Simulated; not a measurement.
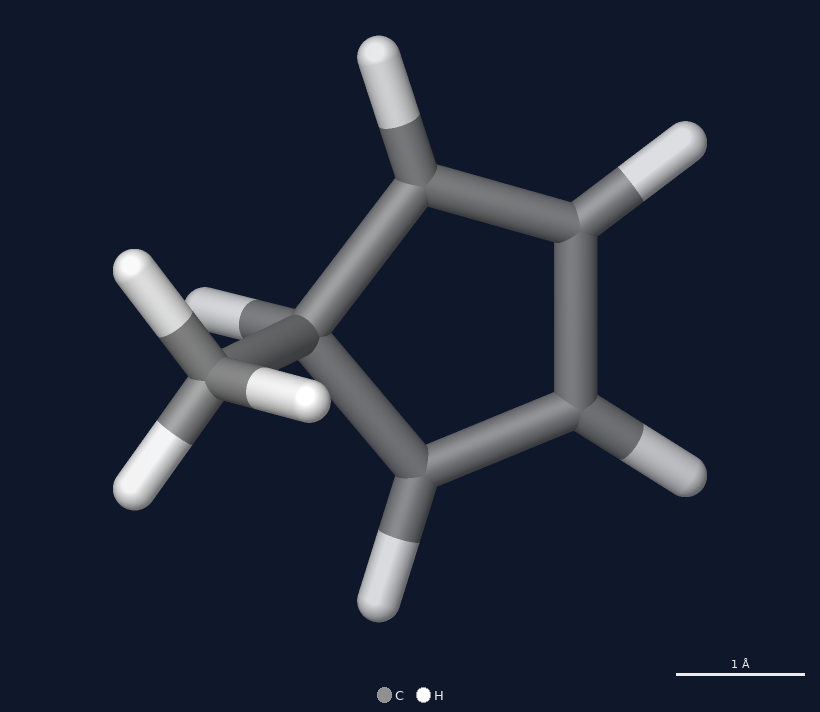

Starting geometry of the run.

The calculation was set up as follows.

```yaml
crystal:
  periodic: [false, false, false]
  atoms:
    - {symbol: C, position_ang: [-1.458747, -0.966266, 0.443632]}
    - {symbol: C, position_ang: [-0.221856, -0.539355, -0.343208]}
    - {symbol: C, position_ang: [1.045144, -0.536094, 0.454372]}
    - {symbol: C, position_ang: [1.620967, 0.672567, 0.379505]}
    - {symbol: C, position_ang: [0.792666, 1.545522, -0.448802]}
    - {symbol: C, position_ang: [-0.279982, 0.860508, -0.870947]}
    - {symbol: H, position_ang: [-1.349453, -1.986487, 0.818012]}
    - {symbol: H, position_ang: [-2.351553, -0.930919, -0.184544]}
    - {symbol: H, position_ang: [-1.613855, -0.302976, 1.297039]}
    - {symbol: H, position_ang: [-0.097512, -1.228572, -1.193875]}
    - {symbol: H, position_ang: [1.412044, -1.396819, 0.997854]}
    - {symbol: H, position_ang: [2.548846, 0.969821, 0.851303]}
    - {symbol: H, position_ang: [1.022059, 2.578907, -0.675540]}
    - {symbol: H, position_ang: [-1.081669, 1.231064, -1.496102]}
basis:
  gaussian: {orbitals: def2-SVP}
hamiltonian: {xc: {name: PBE}, dispersion: d3bj}
md: {timestep: 1 fs, n_steps: 30, ensemble: nvt_langevin, temperature: 1000, initial_velocities: maxwell_boltzmann, friction: 0.01, seed: 728}
```

Command:

```sh
dft run in.yaml --threads 4 --pin off --events-out ev --progress --plain --max-ram 10444MiB
```

Result (its end):

```
mean field -6337.04557241 eV, -232.8821293823 hartree, gradient 1.1e-5 eV, S^2 0.000000; 0 other end points of the search recorded, 0 dependent functions left out
the calculation of the forces begins
reference -6337.04560579 eV, -232.8821306092 hartree; 22, 22 occupied and 102, 102 virtual orbitals, 1412 factors
1412 factors; their error is unknown
mean field -6337.04557241 eV, -232.8821293823 hartree, gradient 1.1e-5 eV, S^2 0.000000; 1 other end points of the search recorded, 0 dependent functions left out
the calculation of the forces begins
reference -6337.04560579 eV, -232.8821306092 hartree; 22, 22 occupied and 102, 102 virtual orbitals, 1412 factors
md step    30: t =    30.00 fs  T =   719.9 K  F+E_penalty+E_count = -6337.38073839 eV  E_kin = 1.302725 eV  (54 SCF iters, 3 dispersion substeps)
Total energy: -6337.38077178 eV, -232.8944477318 hartree
Atom 0 at    -1.358116    -0.796676     0.715334 Å, force    -0.235857     0.150894    -2.546972 eV/Å
Atom 1 at    -0.160753    -0.729914    -0.347835 Å, force    -0.861816    -2.826393     0.018071 eV/Å
Atom 2 at     1.096292    -0.618903     0.413850 Å, force     1.337025     2.464828    -1.023224 eV/Å
Atom 3 at     1.682499     0.654934     0.285806 Å, force    -4.688836    -2.407194    -1.370186 eV/Å
Atom 4 at     0.718052     1.411220    -0.571447 Å, force    -0.889203    -3.214914    -0.810022 eV/Å
Atom 5 at    -0.252545     0.504873    -1.071754 Å, force     0.602692     3.439277    -0.881213 eV/Å
Atom 6 at    -1.252310    -1.643264     1.440187 Å, force    -0.510487     0.230760    -0.559646 eV/Å
Atom 7 at    -2.281391    -0.669466     0.013416 Å, force     0.721811    -0.832900     1.665958 eV/Å
Atom 8 at    -1.208102     0.163687     1.178351 Å, force    -0.306054     0.774156     1.078514 eV/Å
Atom 9 at    -0.284858    -1.635631    -1.081605 Å, force     0.572952     0.909651     1.195738 eV/Å
Atom 10 at     1.586585    -1.468588     0.770374 Å, force     0.947783    -1.710255     1.271112 eV/Å
Atom 11 at     2.651152     0.865667     0.576654 Å, force     2.292377     1.045829     1.027957 eV/Å
Atom 12 at     0.745701     2.395865    -0.938973 Å, force     0.492239     1.852873    -0.416347 eV/Å
Atom 13 at    -0.959152     0.676660    -1.955701 Å, force     0.525375     0.123387     1.350260 eV/Å
Dipole moment:    -0.057429    -0.114776    -0.040531 e Å
```

The run converged.

The calculation behind this (14 atoms in its input) took 63 s on 4 threads of AMD EPYC. The host was shared with other jobs. The program was a development build.
